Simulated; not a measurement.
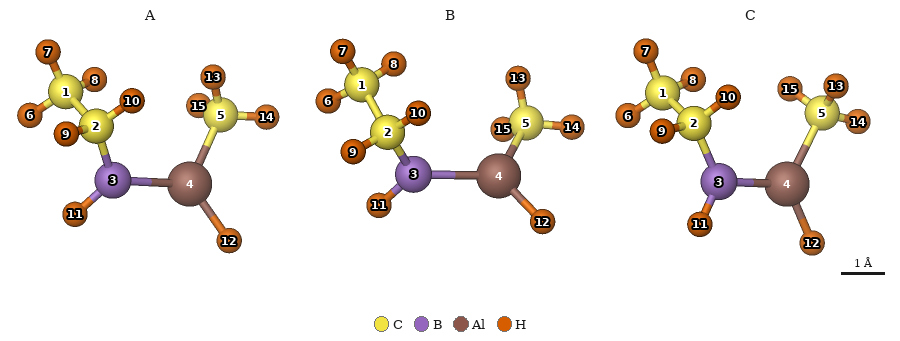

3 geometries from one relaxation of C$_{3}$H$_{10}$AlB (coarse preliminary run), in shuffled order. The picture is a ball-and-stick view, seen from a free direction.

The start comes from a force field.

These are results of RKS PBE-D4/def2-SVP, not measurements. (force threshold 0.03 eV/Å; at most 200 steps)

> Order the frames from highest to lowest energy.

C, A, B. They are steps 0, 10, 21, at +13.2 kcal/mol, +1.76 kcal/mol relative to the last. The energy falls by 13.2 kcal/mol in 21 geometry steps. The largest force component goes from 2.9 to 0.012 eV/Å. H12 moves most after the best rigid fit: 1.58 Å. Largest moves by element: H 1.58 Å, C 0.53 Å, Al 0.40 Å, B 0.36 Å. Near-neighbour distances that change, for instance: B3–Al4 2.001 → 2.132 Å, C1–C2 1.478 → 1.554 Å, C1–H8 1.146 → 1.111 Å, C1–H6 1.077 → 1.109 Å. Bond angles that change, for instance: C1–C2–B3 110.8° → 103.4°, B3–C2–H10 110.1° → 115.3°, C2–B3–Al4 122.2° → 126.5°. Among other motions, groups turn about B3–Al4 by about 85°, C2–B3 by about 30°. Cost: 34 s on 4 threads of Arm Neoverse V1 (shared host).
